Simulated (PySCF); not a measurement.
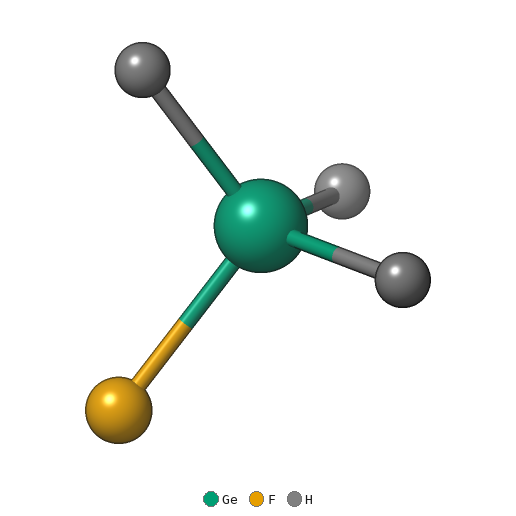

Simulated data, not a measurement (program: PySCF).

The picture shows a molecular structure as a ball-and-stick model. Every bond is drawn as one stick, whatever its order.

### Give the formula.

FGeH₃, 5 atoms: 1 fluorine, 1 germanium and 3 hydrogen.

### How many atoms are distinct by symmetry?

3: 1 Ge, 1 F, 3 H.

A run of the PBE0-D4/def2-TZVP relaxation behind this (5 atoms in its input) took 23 s of wall time on 4 threads of Arm Neoverse V1. The host was shared, so the time is rough.
